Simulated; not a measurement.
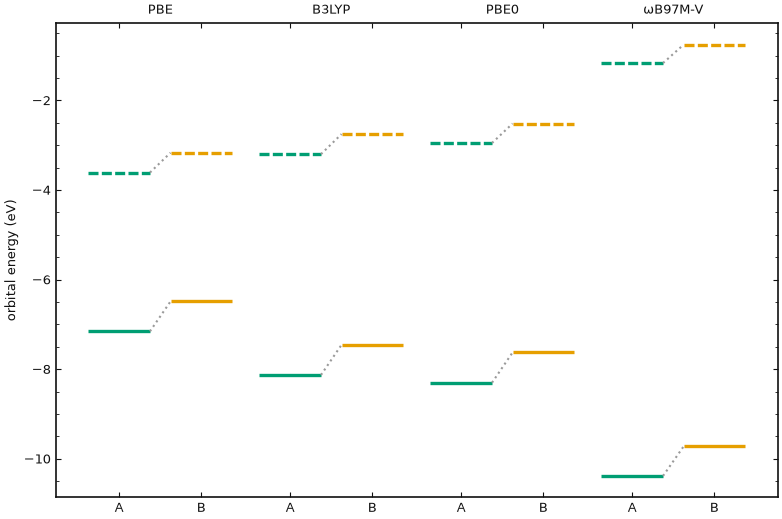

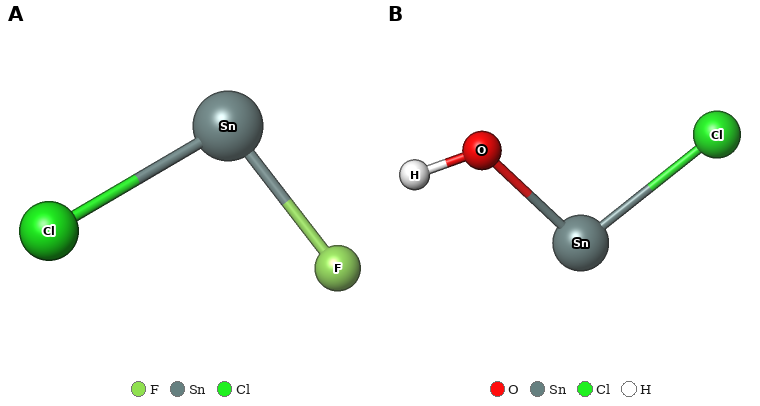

One change: A, SnClF (SMILES [F][Sn][Cl]), becomes B, SnHOCl (SMILES [OH][Sn][Cl]). F on Sn is replaced by OH. HOMO (solid) and LUMO (dashed) computed in def2-TZVPP at PBE0-D4/def2-TZVP geometries, both minima by their frequencies, gas phase.

> What does the change do to HOMO and LUMO?

PBE: the HOMO rises by 0.67 eV, the LUMO rises by 0.44 eV, and the separation goes from 3.54 to 3.32 eV. B3LYP: the HOMO rises by 0.67 eV, the LUMO rises by 0.45 eV, and the separation goes from 4.93 to 4.70 eV. PBE0: the HOMO rises by 0.67 eV, the LUMO rises by 0.43 eV, and the separation goes from 5.35 to 5.11 eV. ωB97M-V: the HOMO rises by 0.66 eV, the LUMO rises by 0.41 eV, and the separation goes from 9.22 to 8.97 eV.

> Do the functionals agree on the effect?

They agree on the direction for both levels; the HOMO shift lies between 0.66 and 0.67 eV and the LUMO shift between 0.41 and 0.45 eV, while the separations themselves differ by up to 5.7 eV between functionals.

Note: core potentials past krypton; spin-orbit coupling is left out, and with Sn it can shift these values.
